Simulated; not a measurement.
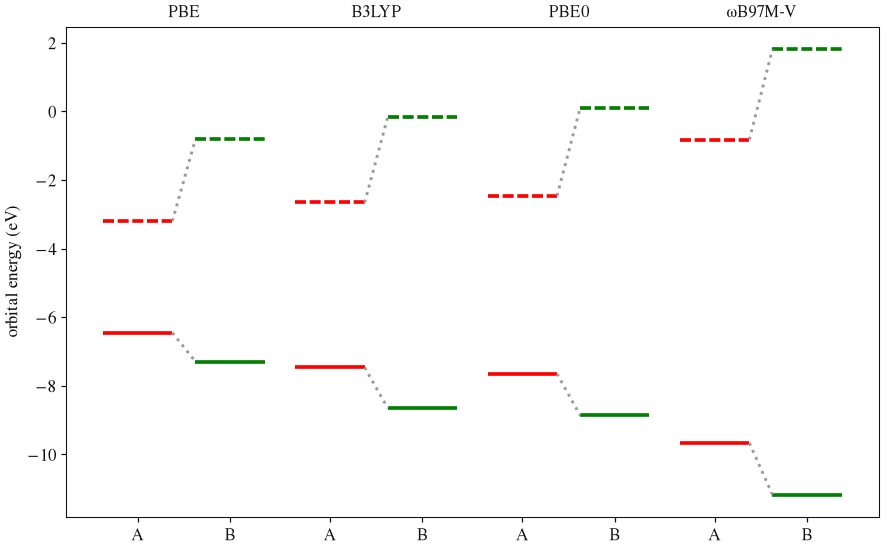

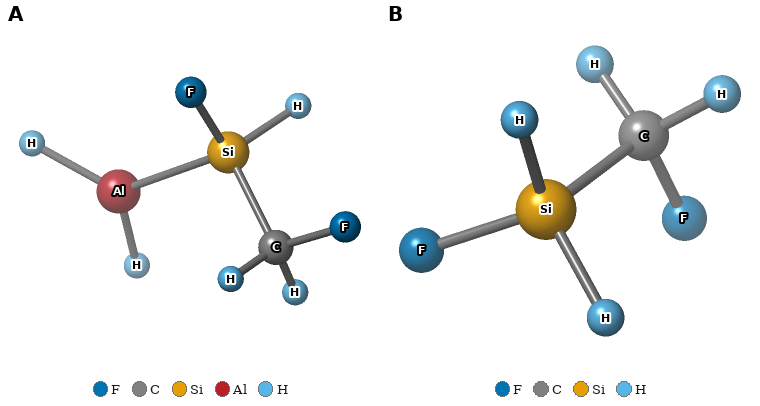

One change: A, CH₅AlF₂Si (SMILES FC[Si@H](F)[AlH2]), becomes B, CH₄F₂Si (SMILES FC[SiH2]F). AlH₂ on Si is replaced by H. HOMO (solid) and LUMO (dashed) computed in def2-TZVPP at PBE0-D4/def2-TZVP geometries, both minima by their frequencies, gas phase. Empty levels above zero depend strongly on the basis.

Question: What does the change do to HOMO and LUMO?

Answer: PBE: the HOMO falls by 0.84 eV, the LUMO rises by 2.38 eV, and the separation goes from 3.26 to 6.48 eV. B3LYP: the HOMO falls by 1.19 eV, the LUMO rises by 2.49 eV, and the separation goes from 4.81 to 8.49 eV. PBE0: the HOMO falls by 1.21 eV, the LUMO rises by 2.55 eV, and the separation goes from 5.19 to 8.95 eV. ωB97M-V: the HOMO falls by 1.51 eV, the LUMO rises by 2.63 eV, and the separation goes from 8.85 to 12.99 eV.

Question: Do the functionals agree on the effect?

Answer: They agree on the direction for both levels; the HOMO shift lies between −1.51 and −0.84 eV and the LUMO shift between 2.38 and 2.63 eV, while the separations themselves differ by up to 6.5 eV between functionals.

Note: one conformer of each flexible molecule.
